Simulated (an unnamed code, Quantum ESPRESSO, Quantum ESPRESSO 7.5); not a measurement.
# Ta2CS2 MXene, 1 layer: simulated STM images

Aim: filled- and empty-state images of Ta2CS2 MXene, 1 layer in the Tersoff-Hamann picture.

Program: Quantum ESPRESSO 7.5. Level of theory: plane-wave DFT, LDA, GBRV ultrasoft pseudopotentials (geometry and cross-check by the unnamed code with PAW datasets; geometry under PBE). Results are calculated unless marked as measured.

## (1) The structure

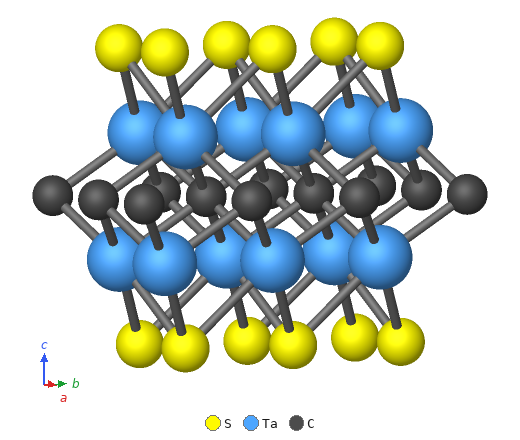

Start, viewed from the side, with the c axis up; sulfur yellow, tantalum blue, carbon dark grey. 2×3×1 cells are drawn. Some periodic images of atoms are drawn too.

The cell holds 5 atoms: 2 S, 2 Ta and 1 C. Cell: a = 3.226 Å, b = 3.226 Å, c = 22.116 Å, α = 90.0°, β = 90.0°, γ = 120.0°. It derives from Ta2CS2. Vacuum lies along c.

## (2) Relaxation with the unnamed code

A relaxation in the unnamed code fixes the structure of this slab for the runs on it.

The input, input.yaml:

```yaml
crystal:
  lattice:
    - [3.22608, 0.0, 0.0]
    - [-1.61304, 2.7938672346, 0.0]
    - [0.0, 0.0, 22.1163980758]
  atoms:
    - { symbol: S, position: [0.3333333333, 0.6666666667, 0.3617225541] }
    - { symbol: Ta, position: [0.6666666667, 0.3333333333, 0.4424442799] }
    - { symbol: C, position: [0.0, 0.0, 0.5] }
    - { symbol: Ta, position: [0.3333333333, 0.6666666667, 0.5575557201] }
    - { symbol: S, position: [0.6666666667, 0.3333333333, 0.6382774459] }
kpoints:
  mp_grid: { grid: [12, 12, 1] }
hamiltonian:
  xc: pbe
scf:
  occupations: { method: fermi_dirac, width: 0.05 }
  convergence: { dr2_threshold: 1.0e-08 }
relax:
  f_tol: 0.02
output:
  write_potential: true
  write_density: true
  volumetric_format: npy
```

Run with:

```bash
dft run input.yaml --threads 4 --pin off --max-ram 8192MiB --backend cpu --events-out ev --progress --plain --runs-dir out
```

Numbers of over 12 decimals in the logs are rounded to 6 here.

What it wrote:

```text
Engine: dft, aarch64-unknown-linux-gnu
Pseudopotentials: kind: paw
Pseudopotential: S, paw, valence charge 6, recommended cutoff 420 eV (normal), S.paw
Pseudopotential: Ta, paw, valence charge 13, recommended cutoff 420 eV (normal), Ta.paw
Pseudopotential: C, paw, valence charge 4, recommended cutoff 420 eV (normal), C.paw
Functional definition: PBE
  parameter kappa = 0.804
  parameter beta = 0.066725
  exchange = pbe_x(kappa = kappa, mu = beta*pi^2/3)
  correlation = pbe_c(beta = beta)
Crystal: 5 atoms, lattice volume = 199.340 Å³
Basis set: ecut = 420 eV, 3997 PW (Γ), exchange–correlation on 48×48×300 points (8 copies of the dense FFT grid, shifted against one another)
Bands: 26, of which v1, the nominal top of the filled ones, is band 21 counted from 1 (20 counted from 0)
Symmetry: 12 space group operations
Space group: P-3m1 (ITA 164), of the structure as read, at distance tolerance 5.8e-5 Å
k-points: 19 of 144
Non-local potential: S, projectors of the file, l = 0: 2, l = 1: 2, l = 2: 2
Non-local potential: Ta, projectors of the file, l = 0: 3, l = 1: 2, l = 2: 2, l = 3: 1
Non-local potential: C, projectors of the file, l = 0: 2, l = 1: 2, l = 2: 1
PAW form: soft (Blöchl's): semilocal exchange-correlation on the pseudo side does not see the compensation charge
PAW one-centre angular grid: S, 110 points (default); XC on 64 Gauss nodes
PAW one-centre angular grid: Ta, 590 points (default); XC on 64 Gauss nodes
PAW one-centre angular grid: C, 110 points (default); XC on 64 Gauss nodes
Initial density: superposition of atomic densities (neutral atoms: chi_scale 0, normalization atom), corrected by the library's trained network
Initial wavefunctions: pseudopotential atomic-orbital guess
Functional: x = pbe(κ = 0.804, μ = 0.219515), c = pbe(β = 0.066725)
SCF iter   1: F=—  HF=-21923.843173 eV  |F-HF|=—  |Δ(HF+E_count)|=         —  Δρ=2.43e-3  dr2=6.38e-2  ethr=1.77e-3  ⟨swp⟩=8.1  Hψ=2729  notcnv=0
preconditioner: auto → LDOS  [metal: Δε(μ)=0.068 eV  Ē_g=7.717 eV  σ=0.050 eV  W_gap=0.33  n_scr=14 (ndim 8)  ℏωp=13.4 eV  f_vac=0.571  D(μ)=2.02/eV (n_scr^D=8)  β→1.0]
SCF iter   2: F=—  HF=-21923.840012 eV  |F-HF|=—  |Δ(HF+E_count)|=   3.16e-3  Δρ=8.64e-4  dr2=4.33e-3  ethr=1.52e-4  ⟨swp⟩=2.8  Hψ=922  notcnv=0  defer=1
SCF iter   3: F=—  HF=-21923.839613 eV  |F-HF|=—  |Δ(HF+E_count)|=   3.98e-4  Δρ=2.68e-4  dr2=5.30e-4  ethr=1.03e-5  ⟨swp⟩=2.2  Hψ=748  notcnv=0  defer=1
SCF iter   4: F=—  HF=-21923.839558 eV  |F-HF|=—  |Δ(HF+E_count)|=   5.50e-5  Δρ=6.34e-5  dr2=1.27e-5  ethr=1.26e-6  ⟨swp⟩=2.2  Hψ=690  notcnv=0  defer=1
SCF iter   5: F=—  HF=-21923.839561 eV  |F-HF|=—  |Δ(HF+E_count)|=   2.93e-6  Δρ=1.73e-5  dr2=3.46e-7  ethr=3.02e-8  ⟨swp⟩=2.5  Hψ=954  notcnv=0  defer=1
SCF iter   6: F=—  HF=-21923.839463 eV  |F-HF|=—  |Δ(HF+E_count)|=   9.78e-5  Δρ=4.58e-6  dr2=3.33e-8  ethr=8.24e-10  ⟨swp⟩=2.8  Hψ=1016  notcnv=0  defer=1
SCF iter   7: F=-21923.839463 eV  HF=-21923.839463 eV  |F-HF|=6.65e-9  |Δ(HF+E_count)|=   1.08e-8  Δρ=1.16e-6  dr2=1.37e-9  ethr=2.38e-11  ⟨swp⟩=10.8  Hψ=3788  notcnv=0
SCF 1 converged in 7 iterations: F = -21923.839463 eV  dr2 = 1.37e-9
  greatest PAW one-centre occupation: 0.999 electrons in one spin orbital (limit 2), on the Ta atom at site 3 (counted from 0), in its partial waves of l = 0
relax step   1: F+E_penalty+E_count = -21923.83946347 eV  Δ(F+E_penalty+E_count) = +0.000e0 eV  max|allowed force component| = 1.820e0 eV/Å  Δτ_max = 0.0000 Å  (7 SCF iters, accepted)
Initial density: handed on by an earlier stage of this run
Initial wavefunctions: those handed on with the density
iter 1 solved again at ethr=7.04e-4 eV; its pass at ethr=3.10e-3 eV (dr2=2.96e-1 eV) is discarded
SCF iter   1: F=—  HF=-21924.272751 eV  |F-HF|=—  |Δ(HF+E_count)|=         —  Δρ=8.00e-3  dr2=3.12e-1  ethr=7.04e-4  ⟨swp⟩=1.4  Hψ=2314  notcnv=0  defer=1
preconditioner: auto → LDOS  [metal: Δε(μ)=0.060 eV  Ē_g=8.079 eV  σ=0.050 eV  W_gap=0.29  n_scr=14 (ndim 8)  ℏωp=13.4 eV  f_vac=0.594  D(μ)=1.96/eV (n_scr^D=8)  β→1.0]
SCF iter   2: F=—  HF=-21924.243007 eV  |F-HF|=—  |Δ(HF+E_count)|=   2.97e-2  Δρ=3.26e-3  dr2=6.00e-2  ethr=7.04e-4  ⟨swp⟩=3.3  Hψ=887  notcnv=0  defer=1
SCF iter   3: F=—  HF=-21924.231018 eV  |F-HF|=—  |Δ(HF+E_count)|=   1.20e-2  Δρ=9.68e-4  dr2=5.25e-3  ethr=1.43e-4  ⟨swp⟩=2.6  Hψ=893  notcnv=0  defer=1
SCF iter   4: F=—  HF=-21924.229917 eV  |F-HF|=—  |Δ(HF+E_count)|=   1.10e-3  Δρ=1.61e-4  dr2=1.10e-4  ethr=1.25e-5  ⟨swp⟩=2.3  Hψ=759  notcnv=0  defer=1
SCF iter   5: F=—  HF=-21924.229920 eV  |F-HF|=—  |Δ(HF+E_count)|=   3.08e-6  Δρ=3.18e-5  dr2=3.61e-6  ethr=2.61e-7  ⟨swp⟩=2.9  Hψ=981  notcnv=0  defer=1
SCF iter   6: F=—  HF=-21924.229781 eV  |F-HF|=—  |Δ(HF+E_count)|=   1.39e-4  Δρ=8.19e-6  dr2=1.10e-7  ethr=8.59e-9  ⟨swp⟩=2.5  Hψ=946  notcnv=0  defer=1
SCF iter   7: F=-21924.229781 eV  HF=-21924.229781 eV  |F-HF|=1.61e-8  |Δ(HF+E_count)|=   1.05e-7  Δρ=1.70e-6  dr2=5.70e-9  ethr=2.38e-11  ⟨swp⟩=11.9  Hψ=4278  notcnv=0
SCF 2 converged in 7 iterations: F = -21924.229781 eV  dr2 = 5.70e-9
relax step   2: F+E_penalty+E_count = -21924.22978094 eV  Δ(F+E_penalty+E_count) = -3.903e-1 eV  max|allowed force component| = 2.404e-1 eV/Å  Δτ_max = 0.1949 Å  (7 SCF iters, accepted)
SCF iter   1: F=—  HF=-21924.233970 eV  |F-HF|=—  |Δ(HF+E_count)|=         —  Δρ=1.02e-3  dr2=5.20e-3  ethr=5.87e-5  ⟨swp⟩=2.9  Hψ=1176  notcnv=0  defer=2
preconditioner: auto → LDOS  [metal: Δε(μ)=0.057 eV  Ē_g=8.162 eV  σ=0.050 eV  W_gap=0.27  n_scr=14 (ndim 8)  ℏωp=13.4 eV  f_vac=0.593  D(μ)=1.97/eV (n_scr^D=8)  β→1.0]
SCF iter   2: F=—  HF=-21924.233301 eV  |F-HF|=—  |Δ(HF+E_count)|=   6.69e-4  Δρ=2.74e-4  dr2=2.19e-4  ethr=1.24e-5  ⟨swp⟩=2.0  Hψ=811  notcnv=0  defer=2
SCF iter   3: F=—  HF=-21924.233249 eV  |F-HF|=—  |Δ(HF+E_count)|=   5.19e-5  Δρ=8.30e-5  dr2=4.60e-5  ethr=5.21e-7  ⟨swp⟩=3.6  Hψ=1044  notcnv=0  defer=2
SCF iter   4: F=—  HF=-21924.233226 eV  |F-HF|=—  |Δ(HF+E_count)|=   2.22e-5  Δρ=2.20e-5  dr2=2.11e-6  ethr=1.09e-7  ⟨swp⟩=2.2  Hψ=710  notcnv=0  defer=2
SCF iter   5: F=—  HF=-21924.233135 eV  |F-HF|=—  |Δ(HF+E_count)|=   9.15e-5  Δρ=4.75e-6  dr2=8.62e-8  ethr=5.02e-9  ⟨swp⟩=2.1  Hψ=737  notcnv=0  defer=2
SCF iter   6: F=-21924.233135 eV  HF=-21924.233135 eV  |F-HF|=1.42e-8  |Δ(HF+E_count)|=   6.22e-8  Δρ=1.22e-6  dr2=2.99e-9  ethr=2.38e-11  ⟨swp⟩=11.7  Hψ=4148  notcnv=0
SCF 3 converged in 6 iterations: F = -21924.233135 eV  dr2 = 2.99e-9
relax step   3: F+E_penalty+E_count = -21924.23313497 eV  Δ(F+E_penalty+E_count) = -3.354e-3 eV  max|allowed force component| = 1.585e-2 eV/Å  Δτ_max = 0.0138 Å  (6 SCF iters, accepted)
NSCF: frozen V_eff on 19 k-points
the band table was solved once a step of the walk had ended and its energy, with any forces and stress, was formed, with the checks that follow a solve (2975 applications of the Hamiltonian). They found nothing against the state; the energy, forces and stress were not computed again (output.eigenvalues in the input reference)
WARN: The input density's exchange-correlation potential varies sharply where the density is thin. Do not read a vacuum level from v_tot or v_xc, or from such a field of the output density. On a cell that repeats whose density bears no net charge and no dipole along the vacuum's axis use v_es (v_loc + v_h of the components); under efield.dipole_correction with no amplitude use v_es + v_field, which holds any external [...]
SCF converged after 6 iterations
Free energy (F): -21924.233135 eV
Harris-Foulkes:  -21924.233135 eV  (|F-HF|=1.42e-8)
Internal energy: -21924.217943 eV  (E = F + TS)
E sigma→0 (E₀):  -21924.225539 eV
Entropy (-TS):   -0.015192 eV (-3.038 meV/atom)
Fermi energy:    2.011394 eV
--- Per-component energies (eV) ---
  E_band       = -764.747586
  E_kinetic    = 1038.159322
  E_local      = -34318.478512  (includes V_loc(G=0)·N_el)
  E_nonlocal   = 112.680872
  E_hartree    = 16646.202353
  E_xc         = -681.990837
  E_vxc        = -646.233238  (∫ρ·V_xc dr)
  E_paw        = -18093.367694  (= ΣΔE_a)
  E_vpaw       = -243.285809  (= ΣTr[D̂ρ^β])
  E_aug_tail   = 0.000297  (compensation charges beyond the density's cutoff)
  E_ewald      = 13372.576256
  E_smearing   = -0.015192  (= −TS)
  E_closure    = 0.000000  (closes the sum)
  Σ components = -21924.233135   (vs F -21924.233135, Δ=0.00e0)
--- Forces (eV/Å), atoms counted from 1 ---
  atom   1  S      0.00000000     0.00000000    -0.01584915
  atom   2  Ta     0.00000000    -0.00000000     0.01375863
  atom   3  C      0.00000000     0.00000000     0.00000000
  atom   4  Ta    -0.00000000     0.00000000    -0.01375863
  atom   5  S     -0.00000000     0.00000000     0.01584915
  max |Σ_I F_I| component: 9.25e-18 eV/Å
--- Band table (eV; the first three rows and the last of 19) ---
  k-point 0: bands = [... 17 lower, -0.1136, 1.3837, 1.3837, 1.6846, 1.8390, 1.8390, 3.8028, 3.8028, ... 1 higher]
  k-point 1: bands = [... 17 lower, 0.0343, 0.6322, 0.8807, 1.4423, 2.2481, 2.3224, 3.7708, 3.9868, ... 1 higher]
  k-point 2: bands = [... 17 lower, -0.1478, 0.0522, 0.4687, 0.9213, 2.5756, 2.7251, 3.8127, 4.4579, ... 1 higher]
  k-point 18: bands = [... 17 lower, -1.8862, -1.5529, -1.5529, 2.8950, 2.9892, 2.9892, 5.0182, 5.0624, ... 1 higher]
--- Relaxed structure (3 steps of the walk, 3 accepted, 0 SCFs on fresh bases) ---
  F+E_penalty+E_count = -21924.23313497 eV   max|allowed force component| = 1.585e-2 eV/Å
  atoms:
    - { symbol: S, position: [0.333333, 0.666667, 0.371156] }
    - { symbol: Ta, position: [0.666667, 0.333333, 0.445661] }
    - { symbol: C, position: [0, 0, 0.5] }
    - { symbol: Ta, position: [0.333333, 0.666667, 0.554339] }
    - { symbol: S, position: [0.666667, 0.333333, 0.628844] }
```

It took 4.6 s on 4 threads of Arm Neoverse V1, shared host; peak memory 0.55 GiB.

Relaxation path:

| step | energy less that of the first step (eV) | largest force component (eV/Å) |
| --- | --- | --- |
| 1 | 0.0000 | 1.8197 |
| 2 | -0.3903 | 0.2404 |
| 3 | -0.3937 | 0.0158 |

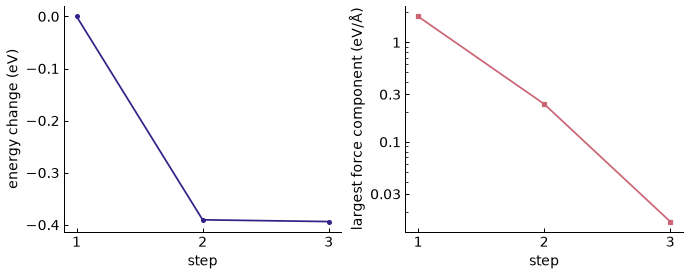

Energy and largest force along the relaxation.

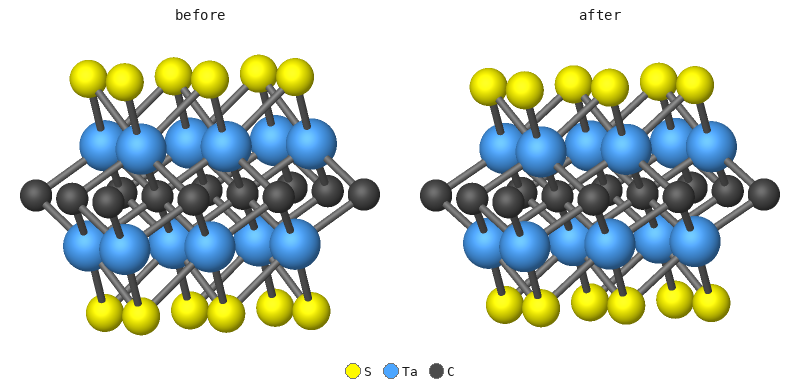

Before and after, at one scale.

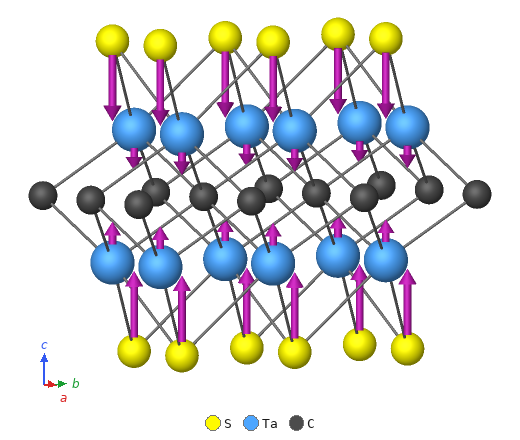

Displacements in the relaxation, exaggerated; the longest in the cell stands for 0.21 Å. 2×3×1 cells are drawn. Some periodic images of atoms are drawn too.

The atoms that moved most (Å):

```csv
atom,dx,dy,dz,length
S1,0.000,0.000,0.209,0.209
S5,0.000,0.000,-0.209,0.209
Ta2,0.000,0.000,0.071,0.071
Ta4,0.000,0.000,-0.071,0.071
```

The relaxed structure:

```cif
data_structure
_symmetry_space_group_name_H-M 'P 1'
_symmetry_Int_Tables_number 1
_cell_length_a 3.2261
_cell_length_b 3.2261
_cell_length_c 22.1164
_cell_angle_alpha 90.000
_cell_angle_beta 90.000
_cell_angle_gamma 120.000
_cell_volume 199.34
loop_
_atom_site_label
_atom_site_type_symbol
_atom_site_fract_x
_atom_site_fract_y
_atom_site_fract_z
_atom_site_occupancy
S1 S 0.33333 0.66667 0.37116 1
Ta2 Ta 0.66667 0.33333 0.44566 1
C3 C 0.00000 0.00000 0.50000 1
Ta4 Ta 0.33333 0.66667 0.55434 1
S5 S 0.66667 0.33333 0.62884 1
```

The relaxation lowers the energy by 79 meV an atom.

This step gave:

* free energy: -21924.2331 eV
* energy at zero smearing: -21924.2255 eV
* smearing term TS: 0.01519 eV
* Fermi energy: 2.011 eV
* symmetry operations: 12

(Part 1 of 4 ends here.)

[Logs are printed without paths, hosts, clocks, repeated set-up lines and the standing remarks that a program may print on its own settings, such as how far it seeks lower states.]

[Hosts, paths, dates, database ids (printed as entryN), source tags and the programs' standing remarks are cut or masked in the printed files.]

[Maps of the electrostatic potential energy from the unnamed code leave out the sawtooth potential of an applied field or a dipole correction, so their vacuum need not be flat; planar profiles and work functions include it.]
